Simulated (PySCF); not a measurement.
**Geometry relaxation of GaClF (charge −1)**

The run: geometry relaxation of GaClF, charge −1. Method and program: PBE0-D3(BJ)/def2-TZVPD geometry optimisation, gas phase (PySCF 2.14.0).

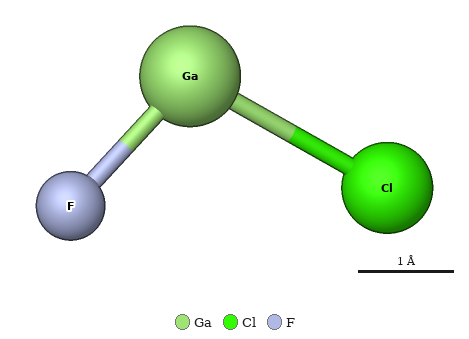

*The structure as given in the input (ball-and-stick view, seen at a tilt). Sticks mark near contacts.*

Bond lengths as drawn: Cl–Ga 2.48 Å and F–Ga 1.91 Å.

Input
```
{"job": {"xc": "PBE0", "basis": "def2-TZVPD", "d3": "d3bj", "grid": 3, "kind": "geom", "shake": 0.01}, "charge": -1, "multiplicity": 1, "parts": [{"atoms": "0-1", "charge": 0, "multiplicity": 1}, {"atoms": "2-2", "charge": -1, "multiplicity": 1}]}
Ga     0.624957     0.032219     0.831268
Cl    -0.767312    -0.201782    -1.204477
F      1.949402    -1.336323     0.725234
```

The first line tells a small driver script what to run in PySCF; the rest is the geometry in Å.

Hardware: 1 CPU thread, shared host.

Run as:
```bash
OMP_NUM_THREADS=1 python <driver script> task.json out
```

Output
```
step   0  E = -2484.62752763  max force = 0.009619
step   1  E = -2484.62930855  max force = 0.002978
step   2  E = -2484.62943204  max force = 0.001673
step   3  E = -2484.62948236  max force = 0.000483
step   4  E = -2484.62948349  max force = 0.000152
optimisation converged
```

Trajectory as extended XYZ (Å, eV, eV/Å), 5 frames, from step=0 to step=4
```
3
Properties=species:S:1:pos:R:3:forces:R:3 step=0 energy=-67610.15877
Ga    0.6250    0.0322    0.8313    0.2783  -0.3046  -0.0451
Cl   -0.7673   -0.2018   -1.2045    0.2163  -0.0834   0.1658
F     1.9494   -1.3363    0.7252   -0.4946   0.3880  -0.1207
3
Properties=species:S:1:pos:R:3:forces:R:3 step=1 energy=-67610.20723
Ga    0.6348    0.0602    0.8792   -0.0313  -0.0857  -0.1497
Cl   -0.6873   -0.2477   -1.1628    0.1064   0.0144   0.1531
F     1.8595   -1.3183    0.6356   -0.0750   0.0712  -0.0035
3
Properties=species:S:1:pos:R:3:forces:R:3 step=2 energy=-67610.21059
Ga    0.6321    0.0598    0.8752   -0.0451  -0.0143  -0.0751
Cl   -0.6764   -0.2502   -1.1515    0.0603   0.0070   0.0860
F     1.8514   -1.3155    0.6283   -0.0153   0.0073  -0.0109
3
Properties=species:S:1:pos:R:3:forces:R:3 step=3 energy=-67610.21196
Ga    0.6278    0.0611    0.8711   -0.0165   0.0249   0.0108
Cl   -0.6633   -0.2529   -1.1369   -0.0029  -0.0008  -0.0028
F     1.8426   -1.3141    0.6178    0.0194  -0.0241  -0.0080
3
Properties=species:S:1:pos:R:3:forces:R:3 step=4 energy=-67610.21199
Ga    0.6280    0.0615    0.8717   -0.0049   0.0074   0.0029
Cl   -0.6641   -0.2523   -1.1365   -0.0009   0.0004   0.0012
F     1.8432   -1.3151    0.6168    0.0058  -0.0078  -0.0041
```

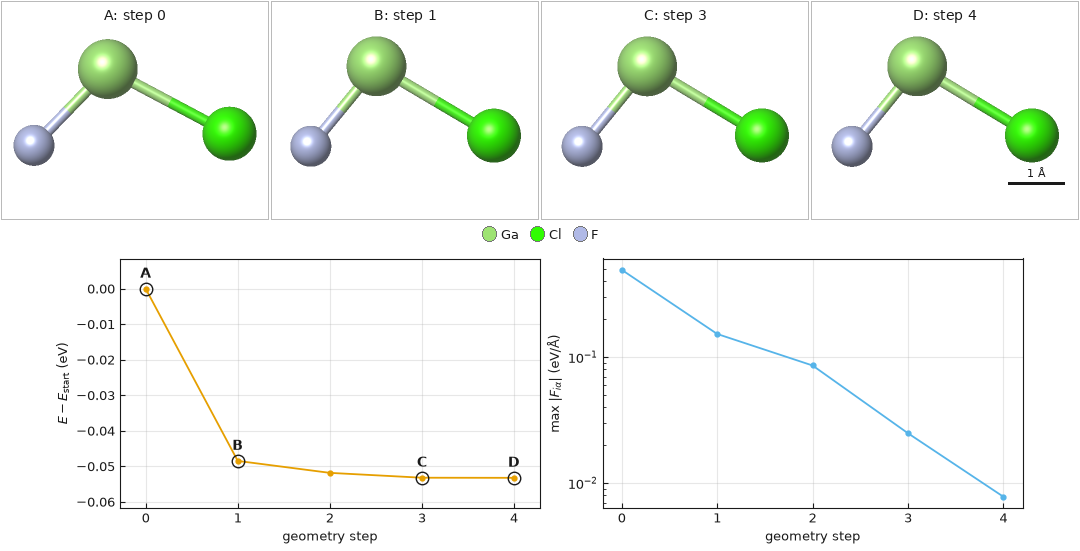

*Frames of the relaxation (ball-and-stick view, seen on its broad side) above the curves, on which the letters mark them (steps are counted from 0).*

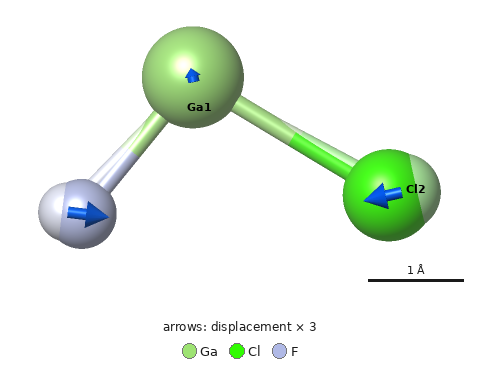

*Start (faint) and end (solid) with the displacements as blue arrows, magnified 3 times (ball-and-stick view, seen on its broad side). The two geometries are laid on each other by the best rigid fit.*

After 4 geometry steps the energy has fallen by 0.053 eV. Largest force component: 0.49 eV/Å at the start, 0.0078 eV/Å at the end. The largest move after the best rigid fit is that of F3, 0.15 Å. Largest moves by element: F 0.15 Å, Cl 0.14 Å, Ga 0.05 Å. Among the contacts that change: Ga1–Cl2 2.477 → 2.409 Å, Ga1–F3 1.907 → 1.854 Å. Among the angles that change: Cl2–Ga1–F3 106.1° → 98.1°. (Atoms are counted from 1 in the order of the input.)

Summary

- outcome: converged
- total energy: −2484.629483 hartree
- point group: Cs
- wall time: 44 s
- peak memory: 0.53 GiB

Hardware: one thread of Arm Neoverse N1. The machine was shared with other jobs.
